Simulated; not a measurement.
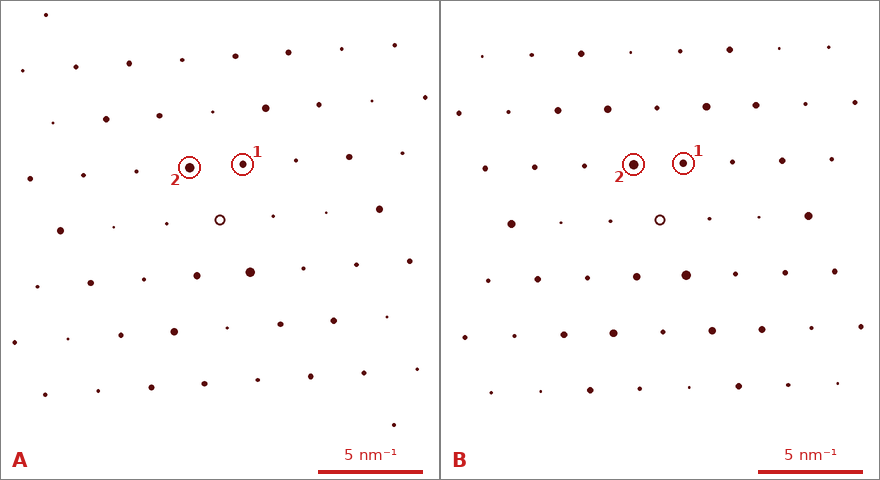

Kinematic electron diffraction patterns (200 kV, B = 0.5 Å², same scale) along [011] of the run's own cell, for the start and the end of one relaxation of LaGe2S2 with DFT, PAW plane waves, pbe. k mesh 8×8×5. The start is a generated model structure, and the relaxation ends in the nearest stationary point of its symmetry, not necessarily the ground state. Spot 1 is -1 -1 1 and spot 2 is 0 -1 1 in both.

Start structure:

```
Ge S La
1.0
     2.23605    3.87296    0.00000
    -2.23605    3.87296    0.00000
     0.00000    0.00000    7.29879
Ge S La
2 2 1
Direct
  0.33330 0.33340 0.27192
  0.66670 0.66660 0.72808
  0.33330 0.33340 0.63870
  0.66670 0.66660 0.36130
  0.00000 0.00000 0.00000
```

Question: Which pattern belongs to the start structure, and which to the relaxed one?

Answer: A is the start: its cell gives d(1) = 3.421 Å, d(2) = 3.421 Å and an angle of 52.4°. B is the relaxed structure, with d(1) = 3.366 Å (-1.6 %), d(2) = 3.366 Å (-1.6 %) and 47.6°.

Question: Name reflections whose intensity changes strongly on relaxation.

Answer: 0 2 -2 goes from 13 to 39 % of the strongest spot; 3 2 -2 goes from 7.8 to 24 % of the strongest spot; 2 3 -3 goes from 12 to 3.4 % of the strongest spot.

Question: What did the relaxation do to the structure and the energy?

Answer: The volume changed by -9.4 % to 22.91 Å³ an atom; with the mean shift removed, the atoms moved by up to 0.35 Å relative to the cell; the space group stayed P-3m1 (No. 164); the free energy fell by 250 meV an atom. Relaxed cell: a = 4.813 Å, b = 4.813 Å, c = 5.710 Å, α = 90.00°, β = 90.00°, γ = 60.00°.

The run behind this (5 atoms in its input) took 1.8 min of wall time on 2 threads of Arm Neoverse V2. Launch command: `dft run input.yaml --threads 2 --pin off --max-ram 3584MiB --backend cpu --events-out ev --progress --plain --runs-dir out`. The host was shared, so the time is rough. The program was a development build.
